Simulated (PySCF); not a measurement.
**Property calculation, with input and output: BCl2**

System: BCl2, multiplicity 2, SMILES Cl[B]Cl.
Method: HF/def2-SVP, UHF (PySCF 2.14.0).

The geometry comes from this level: PBE0-D4/def2-TZVP.

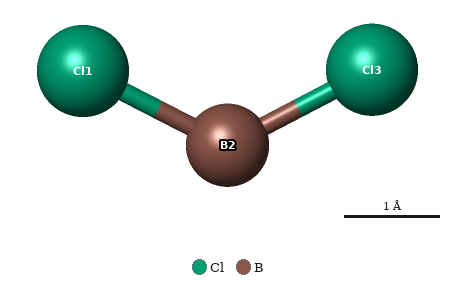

Fig. 1: The input geometry (ball-and-stick view, seen on its broad side; atoms are numbered from 1 in the order of the input).

**Input file (run.py)**
```python
from pyscf import gto

mol = gto.M(
    atom='''
Cl       0.371500      -1.525600       0.030000
B       -0.463900      -0.050300      -0.256900
Cl       0.081500       1.511100       0.213700
''',
    spin=1,
    max_memory=40,
    charge=0,
    basis='def2-svp',
    verbose=3,
)

mf = mol.UHF()
mf.conv_tol = 1e-08
mf.max_cycle = 60
mf.direct_scf_tol = 1e-08
mf.kernel()

e_tot = mf.e_tot
print('E = %.10f Eh' % e_tot)
mf.analyze()
quad = mf.quad_moment()
```

Run on 1 thread of Arm Neoverse V2, 24 GiB of memory available, shared host.

Launch command:
```bash
OMP_NUM_THREADS=1 python run.py
```

**Output**
```
WARN: HOMO -0.0924575865786452 >= LUMO -0.0924575865786452

converged SCF energy = -943.394025236098  <S^2> = 0.75461524  2S+1 = 2.0046099
E = -943.3940252361 Eh
**** MO energy ****
                             alpha | beta                alpha | beta
MO #1   energy= -104.818243794584  | -104.817267421816  occ= 1 | 1
MO #2   energy= -104.818231273446  | -104.81725482115   occ= 1 | 1
MO #3   energy= -10.5829854189048  | -10.5818403010009  occ= 1 | 1
MO #4   energy= -10.5829724038506  | -10.5818251130106  occ= 1 | 1
MO #5   energy= -8.0583819278995   | -8.05617193195724  occ= 1 | 1
MO #6   energy= -8.05836661732053  | -8.05615410051433  occ= 1 | 1
MO #7   energy= -8.05495743538481  | -8.05463577393002  occ= 1 | 1
MO #8   energy= -8.05494642080219  | -8.05462482692089  occ= 1 | 1
MO #9   energy= -8.05452978493208  | -8.05248960164055  occ= 1 | 1
MO #10  energy= -8.05451877588173  | -8.05247828000296  occ= 1 | 1
MO #11  energy= -7.73979027746054  | -7.71537788413138  occ= 1 | 1
MO #12  energy= -1.15965793238068  | -1.14830330933963  occ= 1 | 1
MO #13  energy= -1.11989698818478  | -1.11158714277354  occ= 1 | 1
MO #14  energy= -0.691192884649741 | -0.662134786823141 occ= 1 | 1
MO #15  energy= -0.596927823744392 | -0.580605912250197 occ= 1 | 1
MO #16  energy= -0.559715392930646 | -0.526630564820592 occ= 1 | 1
MO #17  energy= -0.530146611962481 | -0.51554404991261  occ= 1 | 1
MO #18  energy= -0.476971544334043 | -0.479924375380324 occ= 1 | 1
MO #19  energy= -0.474584548476318 | -0.465481310391193 occ= 1 | 1
MO #20  energy= -0.358733179598527 | 0.0821673706600463 occ= 1 | 0
MO #21  energy= 0.0706937707450206 | 0.11082814370426   occ= 0 | 0
MO #22  energy= 0.23997549402761   | 0.252259162243811  occ= 0 | 0
MO #23  energy= 0.264617472300458  | 0.296579792298678  occ= 0 | 0
MO #24  energy= 0.302903983016455  | 0.325733612861942  occ= 0 | 0
MO #25  energy= 0.400413596289392  | 0.440978408990714  occ= 0 | 0
MO #26  energy= 0.417710514669257  | 0.45919398016757   occ= 0 | 0
MO #27  energy= 0.441529785923414  | 0.482606391005914  occ= 0 | 0
MO #28  energy= 0.797210450523523  | 0.80298068758653   occ= 0 | 0
MO #29  energy= 0.807812982972992  | 0.813971328397877  occ= 0 | 0
MO #30  energy= 0.817399595691118  | 0.823712986901989  occ= 0 | 0
MO #31  energy= 0.846541987284851  | 0.882752310929834  occ= 0 | 0
MO #32  energy= 0.888381554121498  | 0.901620503220373  occ= 0 | 0
MO #33  energy= 0.92797770242457   | 0.953081508365256  occ= 0 | 0
MO #34  energy= 0.975117306642747  | 0.982810452967181  occ= 0 | 0
MO #35  energy= 1.0074703045691    | 1.00922905405706   occ= 0 | 0
MO #36  energy= 1.00777074783371   | 1.01035831297651   occ= 0 | 0
MO #37  energy= 1.01567424395947   | 1.02779610076039   occ= 0 | 0
MO #38  energy= 1.04979677459815   | 1.07066668306284   occ= 0 | 0
MO #39  energy= 1.10872939173892   | 1.13117736662427   occ= 0 | 0
MO #40  energy= 1.13039298351178   | 1.13368085791467   occ= 0 | 0
MO #41  energy= 1.16236066865249   | 1.17410547124247   occ= 0 | 0
MO #42  energy= 1.18368002593477   | 1.19408475214389   occ= 0 | 0
MO #43  energy= 1.25821908862806   | 1.26316367729553   occ= 0 | 0
MO #44  energy= 1.40263999783994   | 1.42655587714353   occ= 0 | 0
MO #45  energy= 1.44155141106547   | 1.47117439913128   occ= 0 | 0
MO #46  energy= 1.59059584842942   | 1.60286205577918   occ= 0 | 0
MO #47  energy= 1.61456255844407   | 1.63195069094304   occ= 0 | 0
MO #48  energy= 1.63500428419848   | 1.65467560364687   occ= 0 | 0
MO #49  energy= 1.86998682260035   | 1.89678940846692   occ= 0 | 0
MO #50  energy= 1.91023687901691   | 1.93339719162081   occ= 0 | 0

To work with the spin densities directly, `use mulliken_meta_spin()` only printing them here.

 ** Mulliken spin pop alpha/beta on meta-lowdin orthogonal AOs **
 ** Mulliken Spin Density (per atom)  **
spin density of  0 Cl =      0.03864
spin density of  1 B =      0.92271
spin density of  2 Cl =      0.03865
 ** Mulliken pop alpha/beta on meta-lowdin orthogonal AOs **
 ** Mulliken atomic charges   ( Nelec_alpha | Nelec_beta ) **
charge of  0Cl =     -0.04391  (     8.54128      8.50263 )
charge of  1B =      0.08787  (     2.91742      1.99471 )
charge of  2Cl =     -0.04396  (     8.54130      8.50265 )
Dipole moment(X, Y, Z, Debye): -0.01075, -0.00096, -0.00593
Traceless quadrupole moment (Debye*A):
```

**Results in brief**

| quantity | value |
| --- | --- |
| outcome | converged |
| total energy | −943.394025 hartree |
| basis functions | 50 |
| ⟨S²⟩ | 0.755 |
| dipole moment | 0.01 D |
| wall time | 1.3 s |
| peak memory | 0.12 GiB |
